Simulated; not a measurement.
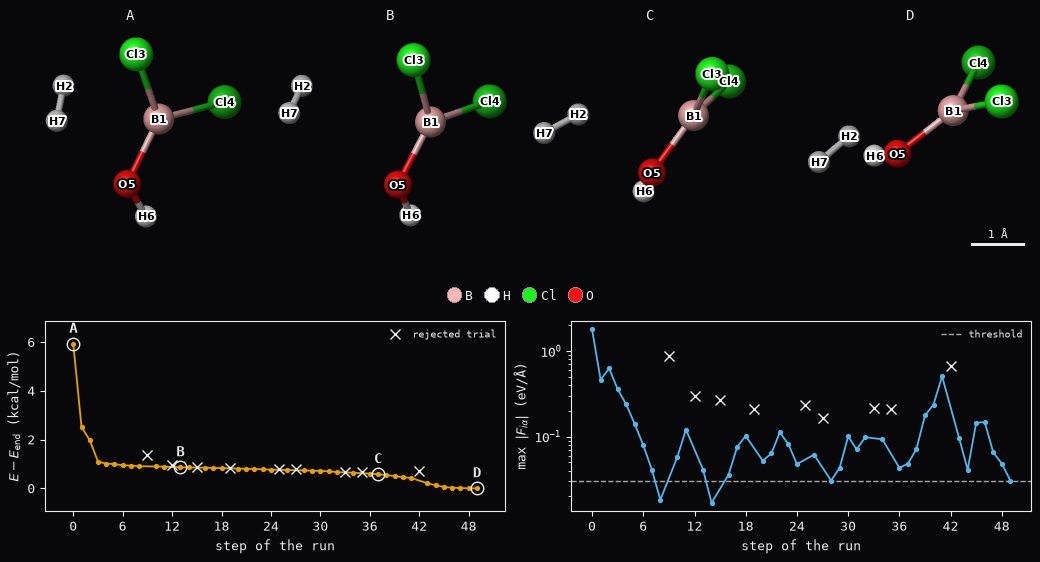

Frames of a relaxation of BH3OCl2, marked on the history of the run. Style: ball-and-stick. Shown at a tilt.

The run was meant to prepare an end point of a later path (reaction) calculation, from a guessed geometry; whether the relaxed structure still is that end point isn't judged here.

Theory: RKS PBE0/def2-SVP.

Input
```yaml
crystal:
  periodic: [false, false, false]
  atoms:
    - { symbol: B, position_ang: [0.068078, -0.574093, -0.458855] }
    - { symbol: H, position_ang: [-0.016505, 0.137933, 1.831001] }
    - { symbol: Cl, position_ang: [1.538218, 0.326211, -0.747753] }
    - { symbol: Cl, position_ang: [-1.494954, 0.131103, -0.87247] }
    - { symbol: O, position_ang: [0.161497, -1.855864, 0.018178] }
    - { symbol: H, position_ang: [-0.702196, -2.279805, 0.079775] }
    - { symbol: H, position_ang: [0.080263, -0.572984, 1.829325] }
basis:
  gaussian: { orbitals: def2-SVP }
hamiltonian:
  xc: pbe0
relax:
  f_tol: 0.03
  max_steps: 50
output:
  orbitals: {}
```

Command:
```bash
dft run input.yaml --threads 1 --pin off --max-ram 2048MiB --backend cpu --events-out ev --progress --plain --runs-dir out
```

### What happens along the run?

The relaxation stopped without meeting its thresholds, so the last structure isn't shown to be converged. It used up its limit of 50 steps. The largest move after the best rigid fit is that of Cl3, 2.00 Å. Largest moves by element: Cl 2.00 Å, H 1.52 Å, O 0.69 Å, B 0.55 Å. Among the contacts that change: H2–H7 0.717 → 0.762 Å, B1–O5 1.371 → 1.336 Å, B1–Cl4 1.764 → 1.771 Å. Over 40 accepted moves (49 points after the start) the energy falls by 5.93 kcal/mol. The largest force component goes from 1.8 to 0.031 eV/Å. The line search rejected the trial steps at points 9, 12, 15, 19, 25, 27, 33, 35 and more of the run, counted from 0. The forces were under the threshold at step 8 (counted from 0), but the run went on from there. The run took 2 min on 1 thread of Arm Neoverse V2, on a shared host, peak memory 0.15 GiB. From step 0 to 13: H2 moves most (0.70 Å), energy −5.07 kcal/mol. From step 13 to 37: Cl3 moves most (1.02 Å), energy −0.28 kcal/mol. From step 37 to 49: Cl and H atoms move most (0.87 Å), energy −0.58 kcal/mol.

Limits of the set-up: the start holds two separate molecules, 2.2 Å apart at their closest, whose relative position is a soft coordinate and is computed without a dispersion correction.
